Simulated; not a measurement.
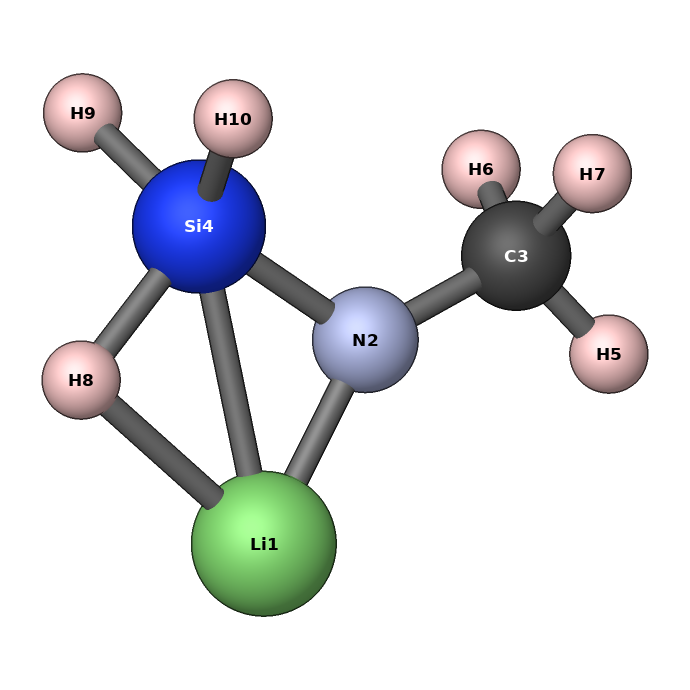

The questions are on Mulliken charges. Computed geometry: PBE0-D4/def2-TZVP optimisation. No frequency run is at hand to confirm it as a minimum. Properties computed with RKS PBE0-D4/def2-TZVP.

Give the Mulliken charges atom by atom.

| atom | value (e) |
| --- | --- |
| Li1 | 0.73 |
| N2 | −0.73 |
| C3 | −0.26 |
| Si4 | 0.23 |
| H5 | 0.10 |
| H6 | 0.10 |
| H7 | 0.10 |
| H8 | −0.15 |
| H9 | −0.06 |
| H10 | −0.06 |

Mulliken values depend strongly on the basis set and can even reverse the polarity of a bond.

Timing: the PBE0-D4/def2-TZVP run behind this (10 atoms in its input) took 21 s of wall time on 2 threads of Arm Neoverse V2. The host was shared, so the time is rough. The program was a development build.
